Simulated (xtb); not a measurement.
# Run report: SiPH₆S (charge +1), geometry relaxation (part 1 of 3)

- system: SiPH₆S, charge +1, SMILES [PH3+][SiH2]S
- method: GFN1-xTB (xtb 6.7.1)

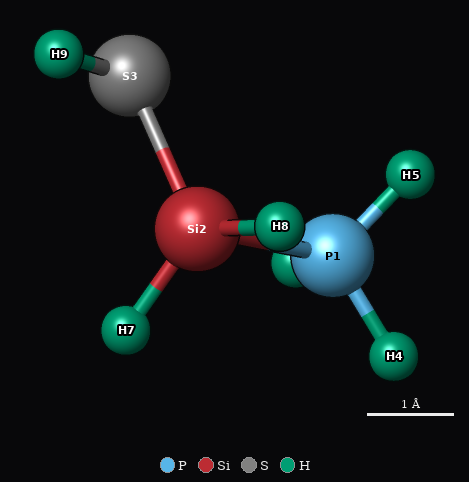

**Figure 1.** The structure as given in the input (ball-and-stick view, seen at a tilt; atoms are numbered from 1 in the order of the input). Bond lengths as drawn: H–P 1.32 to 1.43 Å, H–S 1.31 Å, H–Si 1.45 to 1.47 Å, P–Si 2.41 Å and S–Si 2.10 Å.

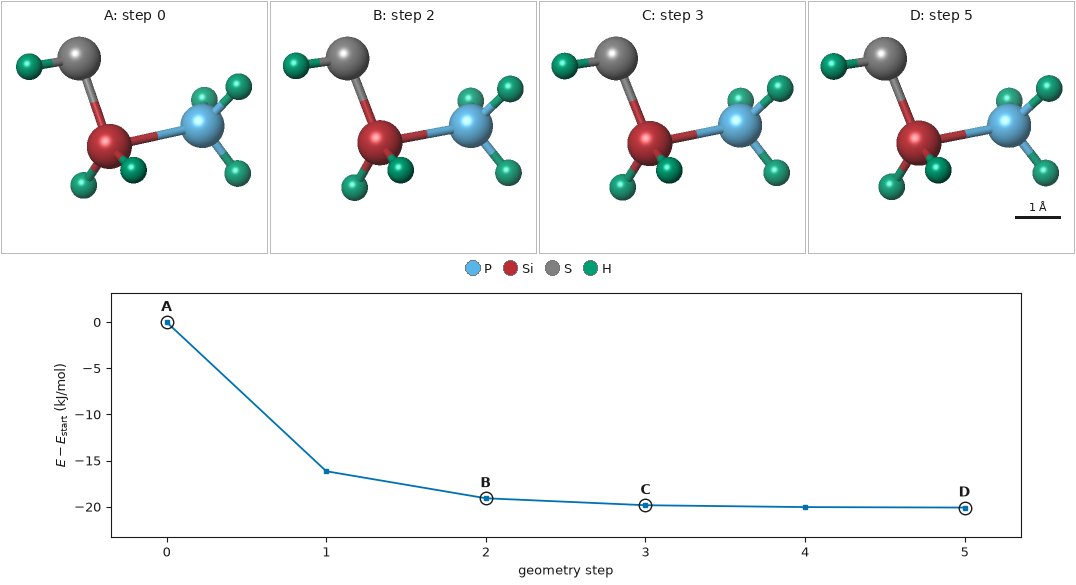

**Figure 2.** Frames of the relaxation (ball-and-stick view, seen at a tilt) above the curves, on which the letters mark them (steps are counted from 0).

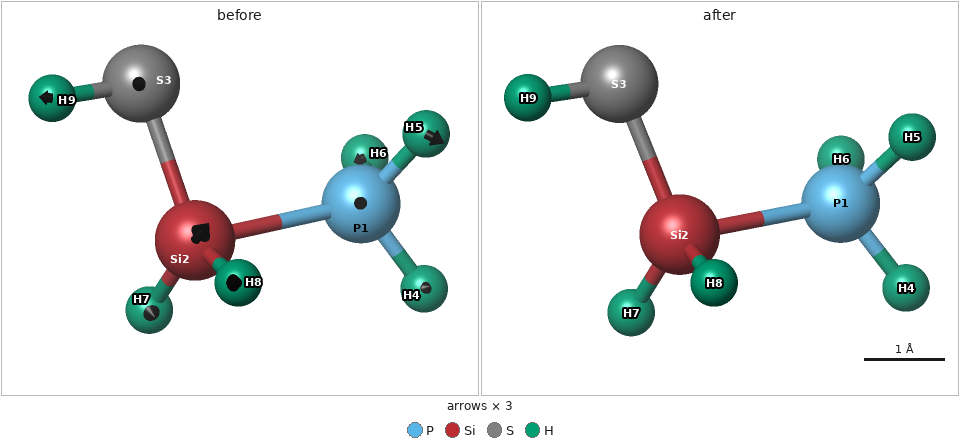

**Figure 3.** Before (left) and after (right) the relaxation, at one scale (ball-and-stick view, seen at a tilt). The black arrows give the displacements, magnified 3 times. The atom that moves furthest after the best rigid fit is Si2 (0.12 Å). Largest moves by element: Si 0.12 Å, H 0.09 Å, S 0.06 Å, P 0.05 Å. Among the contacts that change: P1–Si2 2.409 → 2.327 Å, P1–H6 1.434 → 1.372 Å, P1–H5 1.325 → 1.371 Å, Si2–S3 2.095 → 2.050 Å. Among the angles that change: H7–Si2–H8 121.2° → 111.0°, H4–P1–H5 104.8° → 98.9°, P1–Si2–S3 94.7° → 100.2°. After 5 geometry steps the energy has fallen by 20.1 kJ/mol. (Atoms are counted from 1 in the order of the input.)

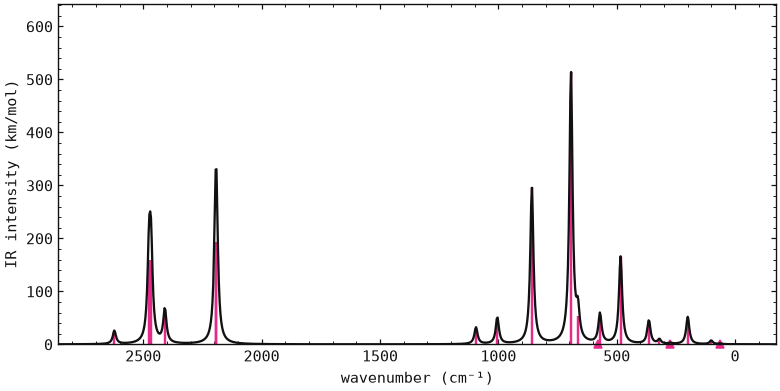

**Figure 4.** Harmonic infrared spectrum, unscaled: sticks (degenerate modes added up, dark ones marked on the axis) with a Lorentzian envelope of 16 cm⁻¹ full width, scaled to the tallest stick. 21 modes from 62 to 2622 cm⁻¹, none imaginary. The strongest line is at 693 cm⁻¹ (514 km/mol).

The input that produced these results follows, with the program's output.

Input file (struc.tmol)
```
$coord
     -1.236428906081      1.581738560834     -1.727077397079  p
      0.917651006118     -1.784695146619      0.451682338308  si
      1.694989847483      0.362884107712      3.686137573218  s
     -2.386969759799      0.998909229477     -3.977136499149  h
     -0.000151178090      3.711743362206     -2.175414920147  h
     -3.408858058951      2.793412054683     -0.650878369105  h
     -1.226640124756     -3.515457509641      0.723595030380  h
      2.873007319052     -2.224075367856     -1.424343271914  h
      2.998957565259     -1.362700405729      4.897281943751  h
$end
```

File xcontrol
```
$chrg 1
$spin 0
$end
```

Run as:
```bash
xtb --gfn 1 -I xcontrol --ohess loose -P 1 -- struc.tmol | tee run.log
```

Log
```
* xtb version 6.7.1
   ID    Z sym.   atoms
    1   15 p      1
    2   14 si     2
    3   16 s      3
    4    1 h      4-9

           -------------------------------------------------
          |                Calculation Setup                |
           -------------------------------------------------

          program call               : xtb --gfn 1 -I xcontrol --ohess loose -P 1 -- struc.tmol
          coordinate file            : struc.tmol
          omp threads                :                     1

           -------------------------------------------------
          |                 G F N 1 - x T B                 |
           -------------------------------------------------

      * Hamiltonian:
        H0-scaling (s, p, d)           1.850000    2.250000    2.000000
        zeta-weighting                 0.000000
      * Dispersion:
        s8                             2.400000
        a1                             0.630000
        a2                             5.000000
        s9                             0.000000
      * Repulsion:
        kExp                           1.500000
        rExp                           1.000000
      * Coulomb:
        alpha                          2.000000
        third order                    atomic
        anisotropic                    false
      * Halogen bond correction:
        rad-scale                      1.300000
        damping                        0.440000

          ...................................................
          :                      SETUP                      :
          :.................................................:
          :  # basis functions                  42          :
          :  # atomic orbitals                  39          :
          :  # shells                           21          :
          :  # electrons                        20          :
          :  # halogen bonds                     0          :
          :  max. iterations                   250          :
          :  Hamiltonian                  GFN1-xTB          :
          :  restarted?                      false          :
          :  GBSA solvation                  false          :
          :  PC potential                    false          :
          :  electronic temp.          300.0000000     K    :
          :  accuracy                    1.0000000          :
          :  -> integral cutoff          0.2500000E+02      :
          :  -> integral neglect         0.1000000E-07      :
          :  -> SCF convergence          0.1000000E-05 Eh   :
          :  -> wf. convergence          0.2000000E-04 e    :
          :  Broyden damping             0.4000000          :
          :  net charge                          1          :
          :  unpaired electrons                  0          :
          ...................................................

 iter      E             dE          RMSdq      gap      omega  full diag
   1    -11.0879172 -0.110879E+02  0.450E+00    5.87       0.0  T
   2    -11.1114878 -0.235706E-01  0.247E+00    4.69       1.0  T
   3    -11.1083727  0.311512E-02  0.101E+00    5.47       1.0  T
   4    -11.1167197 -0.834707E-02  0.223E-01    5.02       1.0  T
   5    -11.1168703 -0.150592E-03  0.955E-02    5.05       1.0  T
   6    -11.1169176 -0.472438E-04  0.289E-02    5.06       1.2  T
   7    -11.1169174  0.223592E-06  0.295E-02    5.05       1.1  T
   8    -11.1169257 -0.836384E-05  0.167E-02    5.05       2.0  T
   9    -11.1169296 -0.386697E-05  0.688E-04    5.06      48.4  T
  10    -11.1169296 -0.616656E-08  0.126E-04    5.06     265.5  T
  11    -11.1169296 -0.145064E-09  0.182E-05    5.06    1827.6  T

   *** convergence criteria satisfied after 11 iterations ***

         #    Occupation            Energy/Eh            Energy/eV
      -------------------------------------------------------------
         1        2.0000           -1.0485132             -28.5315
       ...           ...                  ...                  ...
         4        2.0000           -0.7290310             -19.8379
         5        2.0000           -0.7147595             -19.4496
         6        2.0000           -0.7065998             -19.2276
         7        2.0000           -0.6636887             -18.0599
         8        2.0000           -0.6531071             -17.7719
         9        2.0000           -0.6374307             -17.3454
        10        2.0000           -0.6180150             -16.8170 (HOMO)
        11                         -0.4322390             -11.7618 (LUMO)
        12                         -0.4205368             -11.4434
        13                         -0.4049988             -11.0206
        14                         -0.3678737             -10.0104
        15                         -0.3401973              -9.2572
       ...                                ...                  ...
        39                          1.4400223              39.1850
      -------------------------------------------------------------
                  HL-Gap            0.1857760 Eh            5.0552 eV
             Fermi-level           -0.5251270 Eh          -14.2894 eV

 SCC (total)                   0 d,  0 h,  0 min,  0.028 sec
 SCC setup                      ...        0 min,  0.000 sec (  0.659%)
 Dispersion                     ...        0 min,  0.000 sec (  0.208%)
 classical contributions        ...        0 min,  0.000 sec (  0.099%)
 integral evaluation            ...        0 min,  0.006 sec ( 22.502%)
 iterations                     ...        0 min,  0.009 sec ( 31.864%)
 molecular gradient             ...        0 min,  0.012 sec ( 43.432%)
 printout                       ...        0 min,  0.000 sec (  1.140%)

         :::::::::::::::::::::::::::::::::::::::::::::::::::::
         ::                     SUMMARY                     ::
         :::::::::::::::::::::::::::::::::::::::::::::::::::::
         :: total energy             -11.039911423848 Eh    ::
         :: gradient norm              0.063082133802 Eh/a0 ::
         :: HOMO-LUMO gap              5.055222938717 eV    ::
         ::.................................................::
         :: SCC energy               -11.116929593771 Eh    ::
         :: -> electrostatic           0.097309879911 Eh    ::
         :: repulsion energy           0.080487439271 Eh    ::
         :: dispersion energy         -0.003469269348 Eh    ::
         :: halogen bond corr.         0.000000000000 Eh    ::
         :: add. restraining           0.000000000000 Eh    ::
         :: total charge               1.000000000000 e     ::
         :::::::::::::::::::::::::::::::::::::::::::::::::::::

      -----------------------------------------------------------
     |                   =====================                   |
     |                        A N C O P T                        |
     |                   =====================                   |
     |               Approximate Normal Coordinate               |
     |                Rational Function Optimizer                |
      -----------------------------------------------------------
      -----------------------------------------------------------
     |                   =====================                   |
     |                        A N C O P T                        |
     |                   =====================                   |
     |               Approximate Normal Coordinate               |
     |                Rational Function Optimizer                |
      -----------------------------------------------------------

          ...................................................
          :                      SETUP                      :
          :.................................................:
          :   optimization level             loose          :
          :   max. optcycles                   200          :
          :   ANC micro-cycles                  20          :
          :   degrees of freedom                21          :
          :.................................................:
          :   RF solver                   davidson          :
          :   write xtbopt.log                true          :
          :   linear?                        false          :
          :   energy convergence         0.5000000E-04 Eh   :
          :   grad. convergence          0.4000000E-02 Eh/α :
          :   maxmium RF displ.          1.0000000          :
          :   Hlow (freq-cutoff)         0.1000000E-01      :
          :   Hmax (freq-cutoff)         5.0000000          :
          :   S6 in model hess.         20.0000000          :
          ...................................................

generating ANC from exact Hessian ...
Using Lindh-Hessian (1995)
 Shifting diagonal of input Hessian by    1.0850996769956585E-002
 Lowest  eigenvalues of input Hessian
    0.010000    0.010275    0.000000    0.000000    0.000000    0.000000
    0.000000    0.000000    0.011452    0.012330    0.012715    0.013516
    0.013953    0.018041    0.021824    0.037934    0.041653    0.046978
 Highest eigenvalues
    0.463210    0.578227    0.646363    0.703443    0.897738    0.920028

........................................................................
.............................. CYCLE    1 ..............................
........................................................................

 iter      E             dE          RMSdq      gap      omega  full diag
   1    -11.1169296 -0.111169E+02  0.302E-06    5.06       0.0  T
   2    -11.1169296 -0.337508E-13  0.195E-06    5.06   17069.0  T
   3    -11.1169296 -0.621725E-13  0.351E-07    5.06   95083.0  T
     SCC iter.                  ...        0 min,  0.002 sec
     gradient                   ...        0 min,  0.012 sec
 * total energy  :   -11.0399114 Eh     change       -0.9716672E-12 Eh
   gradient norm :     0.0630820 Eh/α   predicted     0.0000000E+00 (-100.00%)
   displ. norm   :     0.4215081 α      lambda       -0.1509072E-01
   maximum displ.:     0.2345330 α      in ANC's #11, #12, #14, ...
```

The xtb run behind this (9 atoms in its input) needed 1.5 s on one thread of Intel Xeon at 2.5 GHz (Skylake/Cascade Lake). The host was shared with other jobs, which can slow a run.
